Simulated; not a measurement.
**Geometry relaxation of CH5FNSi**

The run: geometry relaxation of CH5FNSi, multiplicity 2. Method and program: wB97X-V/def2-SVP, UKS.

Figures and captions count atoms from 1; the log counts them from 0 in places.

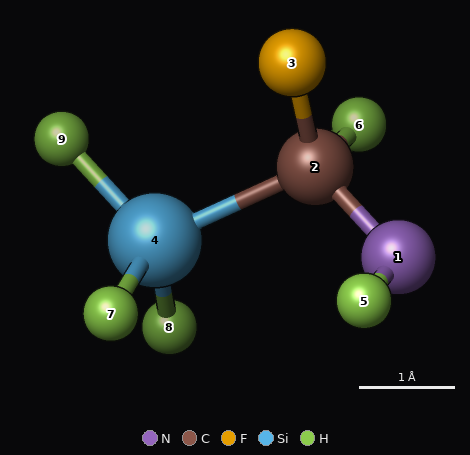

Fig. 1: The input geometry (ball-and-stick view, seen at a tilt; atoms are numbered from 1 in the order of the input). Bond lengths as drawn: C–F 1.42 Å, C–H 1.09 Å, C–N 1.40 Å, C–Si 1.91 Å, H–N 1.01 Å and H–Si 1.48 to 1.49 Å.

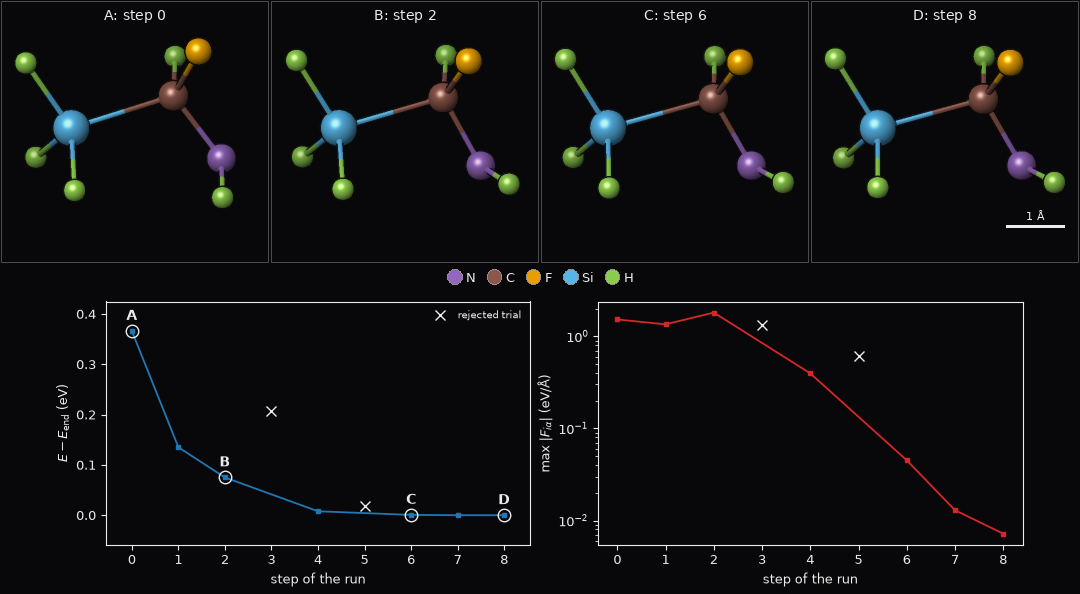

Fig. 2: Frames of the relaxation (ball-and-stick view, seen at a tilt) above the curves, on which the letters mark them (the first geometry is step 0 here and step 1 in the log).

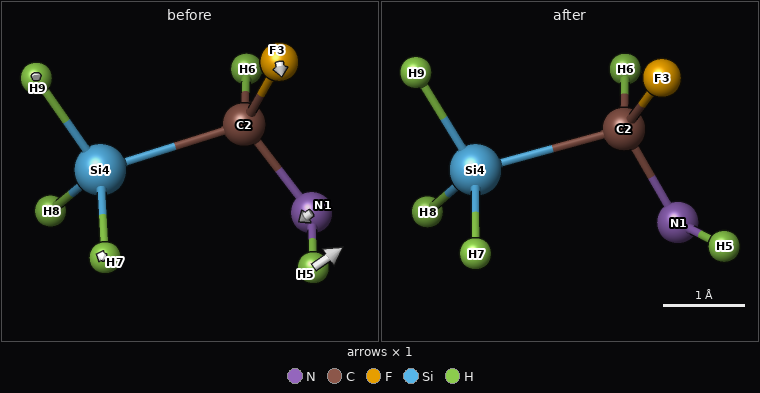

Fig. 3: Before (left) and after (right) the relaxation, at one scale (ball-and-stick view, seen at a tilt). The white arrows give the displacements, at true length. The energy falls by 0.366 eV in 8 geometry steps. The largest force component goes from 1.5 to 0.0072 eV/Å. The line search rejected the trial steps at points 3, 5 (counted from 0) and went back. The atom that moves furthest after the best rigid fit is H5 (0.46 Å). By element the largest moves are H 0.46 Å, N 0.22 Å, F 0.21 Å, Si 0.06 Å, C 0.06 Å. Distances before and after: C2–Si4 1.905 → 1.940 Å, C2–F3 1.424 → 1.397 Å, N1–H5 1.010 → 1.030 Å, N1–C2 1.404 → 1.385 Å. Among the angles that change: C2–N1–H5 113.5° → 107.9°, N1–C2–Si4 111.4° → 106.5°, F3–C2–H6 104.9° → 107.7°. (Atoms are counted from 1 in the order of the input.)

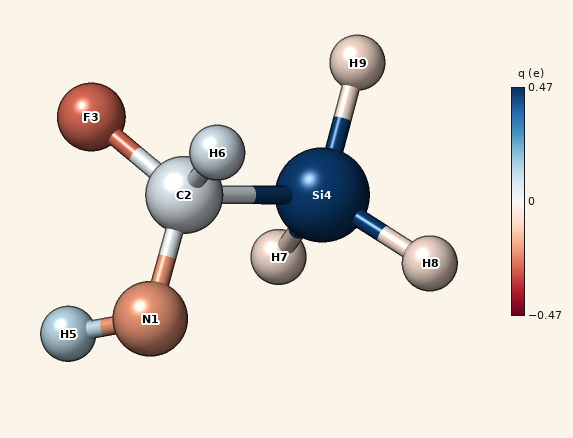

Fig. 4: Mulliken charges, as the colour of each atom (ball-and-stick view, seen at a tilt; atoms are numbered from 1 in the order of the input). By element: N −0.20, C +0.04, F −0.27, Si +0.45 and H −0.07 to +0.12 e.

The input that produced these results follows, with the program's output.

Input file:
```yaml
basis:
  gaussian:
    orbitals: def2-SVP
crystal:
  periodic: [false, false, false]
  atoms:
    - symbol: "N"
      position_ang: [-0.709300, 1.106200, -0.683700]
    - symbol: C
      position_ang: [0.455500, 0.478500, -0.215300]
    - symbol: F
      position_ang: [1.309800, 0.039200, -1.266300]
    - symbol: Si
      position_ang: [0.043500, -1.040200, 0.858700]
    - symbol: H
      position_ang: [-1.314600, 0.492200, -1.210300]
    - symbol: H
      position_ang: [1.050900, 1.206200, 0.345400]
    - symbol: H
      position_ang: [-0.942300, -1.872100, 0.117600]
    - symbol: H
      position_ang: [-0.551100, -0.588800, 2.142400]
    - symbol: H
      position_ang: [1.274200, -1.825900, 1.121100]
total_charge: 0
magnetization:
  spin_polarized: true
  initial_magnetization: 1
hamiltonian:
  xc: {name: wB97X-V}
relax: {}
```

Run as:
```bash
dft run in.yaml --threads 1 --pin off --max-ram 3480MiB --events-out events.jsonl --progress --plain --runs-dir runs
```

What the program printed:
```
The last accepted step is kept in runs//last_step.txt (removed where the run ends without a failure and the disk answers)
Functional definition: wB97X-V
  name "wB97X-V"
  parameter omega = 0.3/bohr
  parameter cx = 0.167
  parameter cx1 = 0.603
  parameter cx2 = 1.194
  parameter css0 = 0.556
  parameter css1 = -0.257
  parameter cos0 = 1.219
  parameter cos1 = -1.850
  parameter b = 6.0
  parameter c = 0.01
  exchange = spin_sum(e_x_unif_sr(omega)*poly(b97_u_x, 1 - cx, cx1, cx2)) + cx*exact_x_sr(omega) + exact_x_lr(omega)
  correlation = spin_sum(e_c_pw_same_spin*poly(b97_u_same, css0, css1))
      + integral(e_c_pw_opposite_spin*poly(b97_u_opposite, cos0, cos1)) + vv10(b, c)
917 factors; integrals over basis functions are off by at most 3.0e-4 eV
298 factors; integrals over basis functions are off by at most 4.4e-7 eV
mean field evaluation 1: about -13187.4059 eV, gradient 2.6e1 eV
mean field evaluation 2: about -13188.0045 eV, gradient 2.6e1 eV
mean field evaluation 4: about -13190.7812 eV, gradient 1.7e0 eV
mean field evaluation 8: about -13190.8890 eV, gradient 3.8e-1 eV
mean field evaluation 16: about -13190.9050 eV, gradient 1.0e-3 eV
mean field -13190.90501766 eV, -484.7568182823 hartree, gradient 4.5e-5 eV, S^2 0.754697; 2 other end points of the search recorded, 0 dependent functions left out
the calculation of the forces begins
reference -13190.90501617 eV, -484.7568182276 hartree; 21, 20 occupied and 64, 65 virtual orbitals, 917 factors
relax step   1: F+E_penalty+E_count = -13190.90501766 eV  Δ(F+E_penalty+E_count) = +0.000e0 eV  max|allowed force component| = 1.524e0 eV/Å  Δτ_max = 0.0000 Å  (47 SCF iters, accepted)
these checks for a lower state are left out or cut short: starts, cluster_reference, orbital_swaps, neighbouring_geometries, increment
917 factors; integrals over basis functions are off by at most 3.0e-4 eV
298 factors; integrals over basis functions are off by at most 4.4e-7 eV
mean field evaluation 32: about -13191.1362 eV, gradient 2.1e-5 eV
mean field -13191.13623447 eV, -484.7653153435 hartree, gradient 2.1e-5 eV, S^2 0.755008; 0 other end points of the search recorded, 0 dependent functions left out
the calculation of the forces begins
reference -13191.13623297 eV, -484.7653152886 hartree; 21, 20 occupied and 64, 65 virtual orbitals, 917 factors
relax step   2: F+E_penalty+E_count = -13191.13623447 eV  Δ(F+E_penalty+E_count) = -2.312e-1 eV  max|allowed force component| = 1.349e0 eV/Å  Δτ_max = 0.2000 Å  (44 SCF iters, accepted)
these checks for a lower state are left out or cut short: starts, cluster_reference, orbital_swaps, neighbouring_geometries, increment
917 factors; integrals over basis functions are off by at most 3.5e-4 eV
298 factors; integrals over basis functions are off by at most 4.4e-7 eV
mean field -13191.19620034 eV, -484.7675190486 hartree, gradient 2.4e-5 eV, S^2 0.754875; 0 other end points of the search recorded, 0 dependent functions left out
the calculation of the forces begins
reference -13191.19619886 eV, -484.7675189940 hartree; 21, 20 occupied and 64, 65 virtual orbitals, 917 factors
relax step   3: F+E_penalty+E_count = -13191.19620034 eV  Δ(F+E_penalty+E_count) = -5.997e-2 eV  max|allowed force component| = 1.811e0 eV/Å  Δτ_max = 0.1949 Å  (38 SCF iters, accepted)
these checks for a lower state are left out or cut short: starts, cluster_reference, orbital_swaps, neighbouring_geometries, increment
917 factors; integrals over basis functions are off by at most 4.3e-4 eV
298 factors; integrals over basis functions are off by at most 4.1e-7 eV
mean field -13191.06454083 eV, -484.7626806508 hartree, gradient 2.2e-5 eV, S^2 0.754460; 0 other end points of the search recorded, 0 dependent functions left out
the calculation of the forces begins
reference -13191.06453935 eV, -484.7626805964 hartree; 21, 20 occupied and 64, 65 virtual orbitals, 917 factors
relax step   4: F+E_penalty+E_count = -13191.06454083 eV  Δ(F+E_penalty+E_count) = +1.317e-1 eV  max|allowed force component| = 1.341e0 eV/Å  Δτ_max = 0.1969 Å  (39 SCF iters, rejected (line search))
these checks for a lower state are left out or cut short: starts, cluster_reference, orbital_swaps, neighbouring_geometries, increment
917 factors; integrals over basis functions are off by at most 3.4e-4 eV
298 factors; integrals over basis functions are off by at most 4.2e-7 eV
mean field -13191.26342577 eV, -484.7699895376 hartree, gradient 2.4e-5 eV, S^2 0.754672; 0 other end points of the search recorded, 0 dependent functions left out
the calculation of the forces begins
reference -13191.26342429 eV, -484.7699894831 hartree; 21, 20 occupied and 64, 65 virtual orbitals, 917 factors
relax step   5: F+E_penalty+E_count = -13191.26342577 eV  Δ(F+E_penalty+E_count) = -6.723e-2 eV  max|allowed force component| = 3.965e-1 eV/Å  Δτ_max = 0.0812 Å  (39 SCF iters, accepted)
these checks for a lower state are left out or cut short: starts, cluster_reference, orbital_swaps, neighbouring_geometries, increment
917 factors; integrals over basis functions are off by at most 3.4e-4 eV
298 factors; integrals over basis functions are off by at most 4.2e-7 eV
mean field -13191.25201411 eV, -484.7695701669 hartree, gradient 2.6e-5 eV, S^2 0.754742; 0 other end points of the search recorded, 0 dependent functions left out
the calculation of the forces begins
reference -13191.25201264 eV, -484.7695701126 hartree; 21, 20 occupied and 64, 65 virtual orbitals, 917 factors
relax step   6: F+E_penalty+E_count = -13191.25201411 eV  Δ(F+E_penalty+E_count) = +1.141e-2 eV  max|allowed force component| = 6.146e-1 eV/Å  Δτ_max = 0.0700 Å  (37 SCF iters, rejected (line search))
these checks for a lower state are left out or cut short: starts, cluster_reference, orbital_swaps, neighbouring_geometries, increment
917 factors; integrals over basis functions are off by at most 3.3e-4 eV
298 factors; integrals over basis functions are off by at most 4.2e-7 eV
mean field evaluation 64: about -13191.2706 eV, gradient 6.7e-2 eV
mean field -13191.27066536 eV, -484.7702555876 hartree, gradient 8.7e-5 eV, S^2 0.754706; 0 other end points of the search recorded, 0 dependent functions left out
the calculation of the forces begins
reference -13191.27066388 eV, -484.7702555333 hartree; 21, 20 occupied and 64, 65 virtual orbitals, 917 factors
relax step   7: F+E_penalty+E_count = -13191.27066536 eV  Δ(F+E_penalty+E_count) = -7.240e-3 eV  max|allowed force component| = 4.512e-2 eV/Å  Δτ_max = 0.0340 Å  (35 SCF iters, accepted)
these checks for a lower state are left out or cut short: starts, cluster_reference, orbital_swaps, neighbouring_geometries, increment
917 factors; integrals over basis functions are off by at most 3.3e-4 eV
298 factors; integrals over basis functions are off by at most 4.2e-7 eV
mean field -13191.27126154 eV, -484.7702774966 hartree, gradient 1.2e-5 eV, S^2 0.754716; 0 other end points of the search recorded, 0 dependent functions left out
the calculation of the forces begins
reference -13191.27126006 eV, -484.7702774423 hartree; 21, 20 occupied and 64, 65 virtual orbitals, 917 factors
relax step   8: F+E_penalty+E_count = -13191.27126154 eV  Δ(F+E_penalty+E_count) = -5.962e-4 eV  max|allowed force component| = 1.296e-2 eV/Å  Δτ_max = 0.0223 Å  (37 SCF iters, accepted)
these checks for a lower state are left out or cut short: starts, cluster_reference, orbital_swaps, neighbouring_geometries, increment
917 factors; integrals over basis functions are off by at most 3.3e-4 eV
298 factors; integrals over basis functions are off by at most 4.2e-7 eV
mean field -13191.27131014 eV, -484.7702792827 hartree, gradient 2.3e-5 eV, S^2 0.754713; 0 other end points of the search recorded, 0 dependent functions left out
the calculation of the forces begins
reference -13191.27130866 eV, -484.7702792283 hartree; 21, 20 occupied and 64, 65 virtual orbitals, 917 factors
relax step   9: F+E_penalty+E_count = -13191.27131014 eV  Δ(F+E_penalty+E_count) = -4.860e-5 eV  max|allowed force component| = 7.205e-3 eV/Å  Δτ_max = 0.0075 Å  (30 SCF iters, accepted)
917 factors; integrals over basis functions are off by at most 3.3e-4 eV
298 factors; integrals over basis functions are off by at most 4.2e-7 eV
mean field evaluation 96: about -13191.2713 eV, gradient 1.5e-3 eV
mean field -13191.27131014 eV, -484.7702792827 hartree, gradient 2.3e-5 eV, S^2 0.754713; 1 other end points of the search recorded, 0 dependent functions left out
the calculation of the forces begins
reference -13191.27130866 eV, -484.7702792283 hartree; 21, 20 occupied and 64, 65 virtual orbitals, 917 factors
Total energy: -13191.27130866 eV, -484.7702792283 hartree
Atom 0 at    -0.824673     1.029752    -0.513430 Å, force    -0.007205     0.005197     0.001060 eV/Å
Atom 1 at     0.403089     0.452659    -0.232931 Å, force     0.005140    -0.007121    -0.002751 eV/Å
Atom 2 at     1.116389    -0.015028    -1.339478 Å, force    -0.001771    -0.000782    -0.000401 eV/Å
Atom 3 at     0.045219    -1.072174     0.911631 Å, force     0.001158     0.000867    -0.000697 eV/Å
Atom 4 at    -1.076449     0.783617    -1.481886 Å, force     0.004670    -0.000679     0.001440 eV/Å
Atom 5 at     1.060655     1.157505     0.319924 Å, force    -0.001499     0.000798     0.000335 eV/Å
Atom 6 at    -0.885041    -1.976755     0.183439 Å, force    -0.000115     0.001330    -0.000499 eV/Å
Atom 7 at    -0.558070    -0.595598     2.184563 Å, force     0.000672    -0.002311     0.000034 eV/Å
Atom 8 at     1.335481    -1.768678     1.177768 Å, force    -0.001052     0.002701     0.001478 eV/Å
Dipole moment:     0.032817    -0.105784     0.093878 e Å
```

Trajectory as extended XYZ (Å, eV, eV/Å), 9 frames, from step=1 to step=9:
```
9
Properties=species:S:1:pos:R:3:forces:R:3 step=1 energy=-13190.90502
N    -0.7093    1.1062   -0.6837    0.0260   0.3896   1.5236
C     0.4555    0.4785   -0.2153    0.2717   0.5476  -1.3521
F     1.3098    0.0392   -1.2663   -0.4415  -0.3090   0.3662
Si    0.0435   -1.0402    0.8587   -0.2576  -0.2783   0.2951
H    -1.3146    0.4922   -1.2103    0.0537  -0.5952  -1.0212
H     1.0509    1.2062    0.3454    0.2783   0.2025   0.2172
H    -0.9423   -1.8721    0.1176   -0.0159  -0.0205  -0.0715
H    -0.5511   -0.5888    2.1424   -0.0333   0.0257   0.0745
H     1.2742   -1.8259    1.1211    0.1185   0.0374  -0.0318
9
Properties=species:S:1:pos:R:3:forces:R:3 step=2 energy=-13191.13623
N    -0.7756    1.0839   -0.5557   -0.4194  -1.3488  -0.8246
C     0.4471    0.4893   -0.2008   -0.1969   0.3424  -1.0370
F     1.2170    0.0036   -1.2905   -0.3694   0.0585   0.4094
Si    0.0421   -1.0426    0.8814   -0.1714  -0.1382   0.1970
H    -1.2060    0.5245   -1.3751    0.9756   1.0320   1.1521
H     1.0819    1.2083    0.3438    0.0967   0.0658   0.0640
H    -0.9364   -1.8713    0.1216    0.0396   0.0058   0.0019
H    -0.5492   -0.5932    2.1698    0.0073  -0.0245   0.0303
H     1.2957   -1.8072    1.1151    0.0379   0.0070   0.0069
9
Properties=species:S:1:pos:R:3:forces:R:3 step=3 energy=-13191.19620
N    -0.8295    1.0264   -0.4953   -0.0679  -0.8708  -1.8111
C     0.4242    0.4806   -0.2062   -0.1622  -0.0134  -0.3387
F     1.1458   -0.0206   -1.3099   -0.2366   0.2174   0.2654
Si    0.0443   -1.0502    0.9071   -0.0489  -0.0782   0.0575
H    -1.0912    0.6428   -1.4790    0.4113   0.7632   1.7428
H     1.0711    1.2083    0.3210    0.0484   0.0139   0.0192
H    -0.9215   -1.8877    0.1423    0.0310  -0.0160   0.0409
H    -0.5405   -0.6088    2.2016    0.0116  -0.0021  -0.0038
H     1.3139   -1.7954    1.1281    0.0133  -0.0139   0.0278
9
Properties=species:S:1:pos:R:3:forces:R:3 step=4 energy=-13191.06454 accepted=F
N    -0.8566    0.9633   -0.5116   -0.3178   0.6278   1.3409
C     0.4032    0.4593   -0.1819    0.2244   0.7341  -1.0294
F     0.9981    0.0871   -1.3832    1.1378  -0.7686  -0.2584
Si    0.0525   -1.0957    0.9096    0.1450   0.0378   0.4988
H    -0.9804    0.7869   -1.5119   -0.0319  -0.0849  -0.2151
H     1.1399    1.2148    0.2750   -1.1022  -0.6412  -0.0053
H    -0.8935   -1.9958    0.2026    0.0270   0.0272  -0.1287
H    -0.5676   -0.5954    2.1727    0.0478  -0.0625  -0.0616
H     1.3209   -1.8291    1.2383   -0.1301   0.1303  -0.1411
9
Properties=species:S:1:pos:R:3:forces:R:3 step=5 energy=-13191.26343
N    -0.8346    1.0173   -0.5082    0.1763  -0.2239  -0.3579
C     0.4115    0.4631   -0.2188   -0.0836   0.0853  -0.2947
F     1.1235   -0.0038   -1.3365   -0.1009   0.0515   0.2139
Si    0.0464   -1.0622    0.9122   -0.0118  -0.0746   0.0321
H    -1.0691    0.7209   -1.4790    0.0423   0.1655   0.3965
H     1.0656    1.1833    0.3165   -0.0336  -0.0037   0.0125
H    -0.9017   -1.9307    0.1630    0.0036  -0.0198   0.0251
H    -0.5467   -0.6012    2.1969    0.0076   0.0037  -0.0254
H     1.3217   -1.7915    1.1636    0.0002   0.0159  -0.0021
9
Properties=species:S:1:pos:R:3:forces:R:3 step=6 energy=-13191.25201 accepted=F
N    -0.8172    1.0259   -0.5032   -0.3583   0.0685  -0.4164
C     0.4051    0.4528   -0.2344   -0.0362  -0.0263   0.6146
F     1.1218   -0.0420   -1.3053    0.2398  -0.0374  -0.6030
Si    0.0444   -1.0778    0.8989   -0.0036   0.0862   0.1048
H    -1.0719    0.7908   -1.4765   -0.0259   0.0283   0.0990
H     1.0418    1.1798    0.3102    0.1660  -0.0743   0.1023
H    -0.9017   -1.9810    0.1856    0.0654   0.0296  -0.0253
H    -0.5455   -0.5958    2.1678   -0.0759   0.0055   0.1398
H     1.3398   -1.7573    1.1665    0.0286  -0.0801  -0.0159
9
Properties=species:S:1:pos:R:3:forces:R:3 step=7 energy=-13191.27067
N    -0.8267    1.0229   -0.5158    0.0451  -0.0210   0.0124
C     0.4069    0.4577   -0.2292   -0.0324   0.0445   0.0063
F     1.1236   -0.0114   -1.3323    0.0074  -0.0018  -0.0066
Si    0.0460   -1.0664    0.9127   -0.0125  -0.0377  -0.0134
H    -1.0740    0.7546   -1.4792   -0.0214   0.0123  -0.0205
H     1.0568    1.1722    0.3197    0.0072  -0.0089   0.0012
H    -0.8947   -1.9534    0.1760   -0.0015  -0.0078   0.0112
H    -0.5498   -0.5992    2.1922    0.0016   0.0086   0.0012
H     1.3285   -1.7816    1.1655    0.0066   0.0118   0.0083
9
Properties=species:S:1:pos:R:3:forces:R:3 step=8 energy=-13191.27126
N    -0.8249    1.0271   -0.5146   -0.0130   0.0117   0.0007
C     0.4042    0.4541   -0.2321   -0.0007  -0.0091  -0.0047
F     1.1187   -0.0140   -1.3377    0.0048   0.0021   0.0030
Si    0.0451   -1.0708    0.9115    0.0013  -0.0100   0.0003
H    -1.0759    0.7766   -1.4821    0.0040   0.0010   0.0026
H     1.0591    1.1609    0.3211    0.0032  -0.0002  -0.0040
H    -0.8890   -1.9706    0.1820    0.0041   0.0000   0.0033
H    -0.5547   -0.5970    2.1870   -0.0014   0.0023  -0.0010
H     1.3341   -1.7710    1.1745   -0.0025   0.0022  -0.0002
9
Properties=species:S:1:pos:R:3:forces:R:3 step=9 energy=-13191.27131
N    -0.8247    1.0298   -0.5134   -0.0072   0.0052   0.0011
C     0.4031    0.4527   -0.2329    0.0051  -0.0071  -0.0028
F     1.1164   -0.0150   -1.3395   -0.0018  -0.0008  -0.0004
Si    0.0452   -1.0722    0.9116    0.0012   0.0009  -0.0007
H    -1.0764    0.7836   -1.4819    0.0047  -0.0007   0.0014
H     1.0607    1.1575    0.3199   -0.0015   0.0008   0.0003
H    -0.8850   -1.9768    0.1834   -0.0001   0.0013  -0.0005
H    -0.5581   -0.5956    2.1846    0.0007  -0.0023   0.0000
H     1.3355   -1.7687    1.1778   -0.0011   0.0027   0.0015
```

Summary:

| quantity | value |
| --- | --- |
| outcome | converged |
| total energy | −484.770279 hartree |
| basis functions | 85 |
| largest force | 0.009 eV/Å |
| ⟨S²⟩ | 0.755 |
| SCF solution under orbital rotations | stable |
| dipole moment | 0.70 D |
| hardware | 1 thread of Intel Xeon (Granite Rapids), 32 GiB of memory available, shared host |
| wall time | 81 s |
| peak memory | 0.36 GiB |
